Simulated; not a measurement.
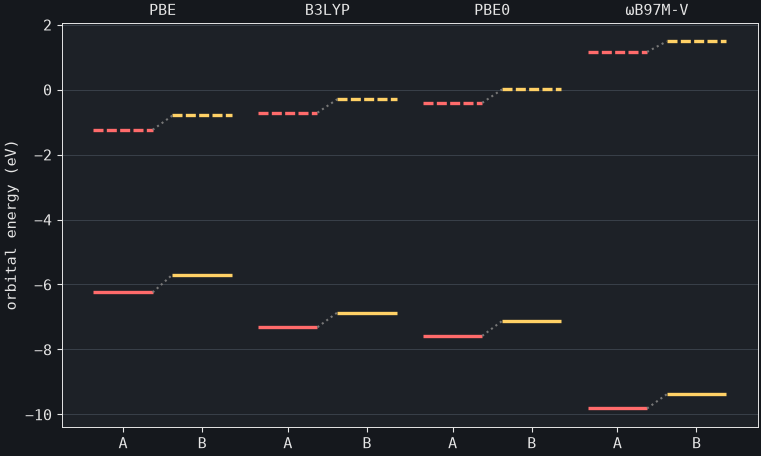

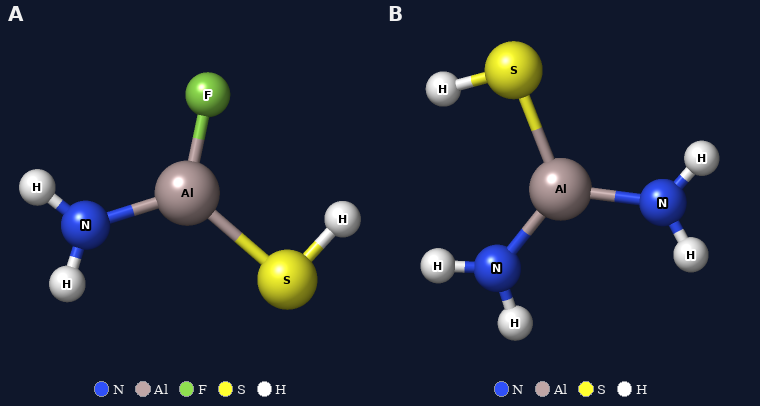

One change: A, AlNH₃SF (SMILES [NH2][Al]([F])[SH]), becomes B, AlN₂H₅S (SMILES [NH2][Al]([NH2])[SH]). F on Al is replaced by NH₂. HOMO (solid) and LUMO (dashed) computed in def2-TZVPP at PBE0-D4/def2-TZVP geometries, both minima by their frequencies, gas phase. Empty levels above zero depend strongly on the basis.

What does the change do to HOMO and LUMO?

PBE: the HOMO rises by 0.55 eV, the LUMO rises by 0.44 eV, and the separation goes from 5.01 to 4.90 eV. B3LYP: the HOMO rises by 0.45 eV, the LUMO rises by 0.41 eV, and the separation goes from 6.61 to 6.57 eV. PBE0: the HOMO rises by 0.46 eV, the LUMO rises by 0.41 eV, and the separation goes from 7.17 to 7.13 eV. ωB97M-V: the HOMO rises by 0.44 eV, the LUMO rises by 0.33 eV, and the separation goes from 10.98 to 10.87 eV.

Do the functionals agree on the effect?

They agree on the direction for both levels; the HOMO shift lies between 0.44 and 0.55 eV and the LUMO shift between 0.33 and 0.44 eV, while the separations themselves differ by up to 6.0 eV between functionals.
